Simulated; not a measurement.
# Au3S: single-point calculation

System: Au3S (Pm-3m, 4 atoms in the cell).
Method: DFT PBE, scalar-relativistic, plane waves, PAW, no spin polarisation.

The structure was made by swapping elements on the sites of another compound; it need not be a known phase. It belongs to a series of runs on one base structure; here: Cu3Au (L1_2) type (Pm-3m, No. 221). Figures and captions count atoms from 1; the log counts them from 0 in places.

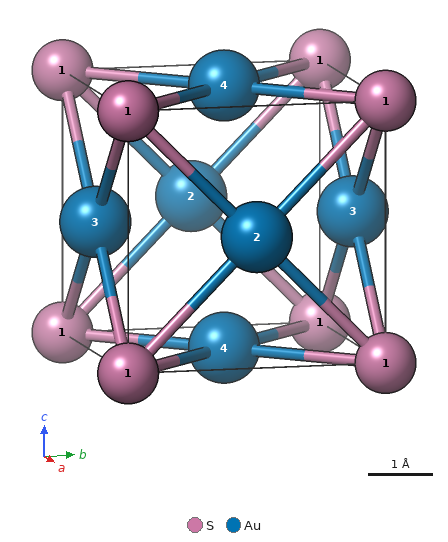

*The structure (ball-and-stick view of the cell of the calculation, seen slightly off an axis; atoms are numbered from 1 in the order of the input).*

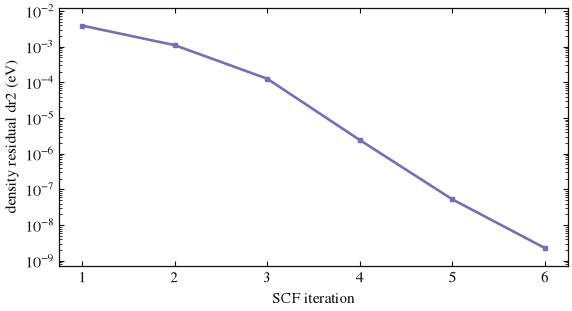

*Convergence of the self-consistent field: density residual dr2 against the SCF iteration.*

The residual falls at every step.

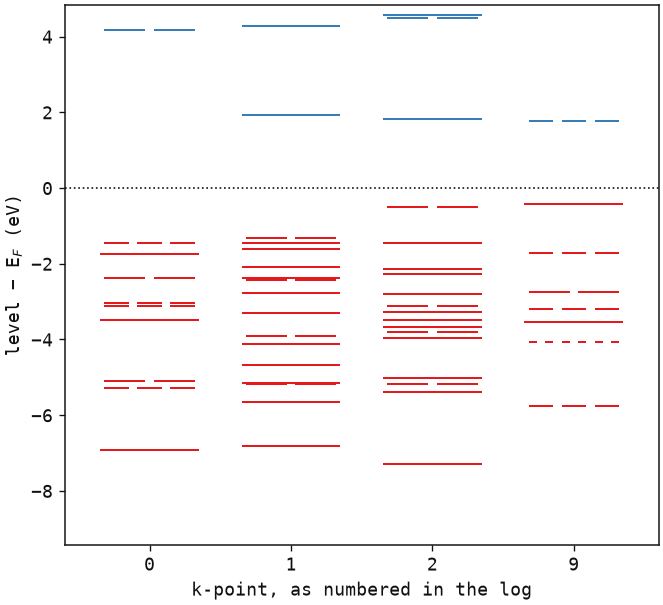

*Kohn–Sham levels near the Fermi level (dotted) at the few k-points that the log prints; levels within 0.02 eV of each other stand side by side.*

The system is metallic on the full mesh.

The input and output of the run follow.

## Input file
```yaml
crystal:
  lattice:
    - [4.2089561019, 0.0, 0.0]
    - [0.0, 4.2089561019, 0.0]
    - [0.0, 0.0, 4.2089561019]
  atoms:
    - { symbol: S, position: [0.0, 0.0, 0.0] }
    - { symbol: Au, position: [0.0, 0.5, 0.5] }
    - { symbol: Au, position: [0.5, 0.0, 0.5] }
    - { symbol: Au, position: [0.5, 0.5, 0.0] }
basis:
  ecutwfc: 420
kpoints:
  mp_grid: { grid: [4, 4, 4] }
hamiltonian:
  xc: pbe
scf:
  occupations: { method: gaussian, width: 0.1 }
  lower_state_search: "off"
output:
  forces: true
  stress: true
  eigenvalues: true
```

Launched with:
```bash
dft run input.yaml --threads 1 --pin off --max-ram 2560MiB --backend cpu --events-out ev --progress --plain --runs-dir out
```

## What the program printed
```
Engine: dft, x86_64-unknown-linux-gnu
Pseudopotentials: kind: paw
Pseudopotential: S, paw, valence charge 6, recommended cutoff 420 eV (normal), S.paw
Pseudopotential: Au, paw, valence charge 19, recommended cutoff 420 eV (normal), Au.paw
Functional definition: PBE
  parameter kappa = 0.804
  parameter beta = 0.06672455060314922
  exchange = pbe_x(kappa = kappa, mu = beta*pi^2/3)
  correlation = pbe_c(beta = beta)
Crystal: 4 atoms, lattice volume = 74.563 Å³
Basis set: ecut = 420 eV, 1419 PW (Γ), exchange–correlation on 60×60×60 points (8 copies of the dense FFT grid, shifted against one another)
Bands: 38, of which v1, the nominal top of the filled ones, is band 32 counted from 1 (31 counted from 0)
Symmetry: 48 space group operations
Space group: Pm-3m (ITA 221), of the structure as read, at distance tolerance 4.2e-5 Å
k-points: 10 of 64
Non-local potential: S, projectors of the file, l = 0: 2, l = 1: 2, l = 2: 2
Non-local potential: Au, projectors of the file, l = 0: 3, l = 1: 2, l = 2: 2, l = 3: 1
PAW form: soft (Blöchl's): semilocal exchange-correlation on the pseudo side does not see the compensation charge
PAW one-centre angular grid: S, 110 points (default); XC on 64 Gauss nodes
PAW one-centre angular grid: Au, 590 points (default); XC on 64 Gauss nodes
Initial density: superposition of atomic densities (neutral atoms: chi_scale 0, normalization atom), corrected by the library's trained network
Initial wavefunctions: pseudopotential atomic-orbital guess
Functional: x = pbe(κ = 0.804, μ = 0.2195149727645171), c = pbe(β = 0.06672455060314922)
SCF iter   1: F=—  HF=-40348.600865 eV  |F-HF|=—  |Δ(HF+E_count)|=         —  Δρ=2.19e-3  dr2=3.88e-3  ethr=1.77e-3  ⟨swp⟩=6.3  Hψ=1389  notcnv=0
preconditioner: auto → Resta (q_TF=auto, 2.653 Å⁻¹)  ε∞=10.9  [insulator: Δε(μ)=0.181 eV  Ē_g=8.548 eV  σ=0.100 eV  W_gap=0.74  n_scr=26 (ndim 8)  ℏωp=26.9 eV  f_vac=0.000  D(μ)=2.64/eV (n_scr^D=18)  ε∞_Penn≈10.9]
SCF iter   2: F=—  HF=-40348.602414 eV  |F-HF|=—  |Δ(HF+E_count)|=   1.55e-3  Δρ=1.21e-3  dr2=1.10e-3  ethr=6.17e-6  ⟨swp⟩=2.4  Hψ=620  notcnv=0
SCF iter   3: F=—  HF=-40348.602514 eV  |F-HF|=—  |Δ(HF+E_count)|=   9.95e-5  Δρ=3.42e-4  dr2=1.26e-4  ethr=1.74e-6  ⟨swp⟩=2.1  Hψ=527  notcnv=0
automatic band count: iteration 3 solves 37 bands in place of 38: the levels show a gap, and the empty bands left out lie too high to hold charge; the band table lists the bands solved (type scf.n_extra_bands for more)
SCF iter   4: F=—  HF=-40348.602516 eV  |F-HF|=—  |Δ(HF+E_count)|=   2.15e-6  Δρ=6.24e-5  dr2=2.42e-6  ethr=2.00e-7  ⟨swp⟩=2.4  Hψ=542  notcnv=0
SCF iter   5: F=—  HF=-40348.602673 eV  |F-HF|=—  |Δ(HF+E_count)|=   1.57e-4  Δρ=9.13e-6  dr2=5.26e-8  ethr=1.59e-10  ⟨swp⟩=4.5  Hψ=1551  notcnv=0
SCF iter   6: F=-40348.602673 eV  HF=-40348.602673 eV  |F-HF|=6.11e-10  |Δ(HF+E_count)|=   1.77e-8  Δρ=2.00e-6  dr2=2.27e-9  ethr=8.36e-11  ⟨swp⟩=1.9  Hψ=1034  notcnv=0
SCF 1 converged in 6 iterations: F = -40348.602673 eV  dr2 = 2.27e-9
  greatest PAW one-centre occupation: 1.000 electrons in one spin orbital (limit 2), on the Au atom at site 3 (counted from 0), in its partial waves of l = 0
SCF converged after 6 iterations
Free energy (F): -40348.602673 eV
Harris-Foulkes:  -40348.602673 eV  (|F-HF|=6.11e-10)
Internal energy: -40348.588683 eV  (E = F + TS)
E sigma→0 (E₀):  -40348.595678 eV
Entropy (-TS):   -0.013990 eV (-3.497 meV/atom)
Fermi energy:    15.382083 eV
--- Per-component energies (eV) ---
  E_band       = -832.015748
  E_kinetic    = 1914.812712
  E_local      = -6495.119133  (includes V_loc(G=0)·N_el)
  E_nonlocal   = 255.017845
  E_hartree    = 2746.120743
  E_xc         = -776.532861
  E_vxc        = -906.909443  (∫ρ·V_xc dr)
  E_paw        = -29721.952266  (= ΣΔE_a)
  E_vpaw       = -1092.067030  (= ΣTr[D̂ρ^β])
  E_aug_tail   = 0.004207  (compensation charges beyond the density's cutoff)
  E_ewald      = -8270.939929
  E_smearing   = -0.013990  (= −TS)
  E_closure    = 0.000000  (closes the sum)
  Σ components = -40348.602673   (vs F -40348.602673, Δ=0.00e0)
--- Forces (eV/Å), atoms counted from 1 ---
  atom   1  S     -0.00000000     0.00000000    -0.00000000
  atom   2  Au     0.00000000    -0.00000000     0.00000000
  atom   3  Au     0.00000000    -0.00000000     0.00000000
  atom   4  Au     0.00000000    -0.00000000     0.00000000
  max |Σ_I F_I| component: 2.16e-28 eV/Å
--- Stress (GPa, compression-positive) ---
       -4.418811       0.000000       0.000000
       -0.000000      -4.418811       0.000000
        0.000000       0.000000      -4.418811
  P = ⅓ Tr σ = -4.4188 GPa (-44.188 kbar)
--- Band table (eV; the first three rows and the last of 10) ---
  k-point 0: bands = ["-89.5130", "-89.5057", "-89.5057", "-41.0432", "-41.0432", "-41.0432", "-40.9445", "-40.9445", "-40.9445", "-40.9268", "-40.9268", "-40.9268", "2.0069", "8.4737", "10.1083", "10.1083", "10.1083", "10.2911", "10.2911", "11.8957", "12.2543", "12.2543", "12.2543", "12.3550", "12.3550", "12.3550", "13.0159", "13.0159", "13.6404", "13.9246", "13.9246", "13.9246", "19.5426", "19.5426", "20.2764", "20.2764", "20.2764"]
  k-point 1: bands = ["-89.5121", "-89.5066", "-89.5057", "-41.0367", "-41.0367", "-41.0308", "-40.9469", "-40.9469", "-40.9448", "-40.9400", "-40.9310", "-40.9310", "2.2206", "8.5763", "9.7352", "10.1993", "10.1993", "10.2282", "10.7169", "11.2658", "11.4758", "11.4758", "12.0896", "12.6203", "12.9544", "12.9544", "13.0085", "13.2966", "13.7634", "13.9253", "14.0686", "14.0686", "17.3195", "19.6657", "20.3813", "20.3813", "22.9715"]
  k-point 2: bands = ["-89.5106", "-89.5081", "-89.5057", "-41.0292", "-41.0292", "-41.0129", "-40.9586", "-40.9513", "-40.9513", "-40.9452", "-40.9342", "-40.9342", "2.4667", "8.0969", "9.9830", "10.2127", "10.2127", "10.3725", "11.4082", "11.5698", "11.5698", "11.7227", "11.9009", "12.1127", "12.2703", "12.2703", "12.5755", "13.1057", "13.2450", "13.9260", "14.8895", "14.8895", "17.2099", "19.8792", "19.8792", "19.9615", "21.3796"]
  k-point 9: bands = ["-89.5081", "-89.5081", "-89.5081", "-41.0985", "-40.9946", "-40.9946", "-40.9946", "-40.9697", "-40.9697", "-40.9088", "-40.9088", "-40.9088", "2.6243", "9.6223", "9.6223", "9.6223", "11.3070", "11.3070", "11.3070", "11.3235", "11.3235", "11.3235", "11.8348", "12.1837", "12.1837", "12.1837", "12.6469", "12.6469", "13.6628", "13.6628", "13.6628", "14.9545", "17.1623", "17.1623", "17.1623", "22.0132", "22.0132"]
```

## Key numbers

| quantity | value |
| --- | --- |
| outcome | converged |
| space group (tolerance 0.01 Å) | Pm-3m (221) |
| electrons treated | 63 |
| free energy | −40348.6027 eV |
| Fermi energy | 15.382 eV |
| gap on the k-point mesh | none (metallic) |
| pressure | −4.42 GPa |
| largest force (length of the vector) | under 0.001 eV/Å |
| hardware | 1 thread of Intel Xeon (Sapphire Rapids), 176 GiB of memory available, shared host |
| wall time | 1.4 s |
| peak memory | 0.35 GiB |

## Remarks

Spin–orbit coupling is left out, which matters for Au. The cell holds an odd number of electrons but the run has no spin polarisation, so it comes out as a metal.
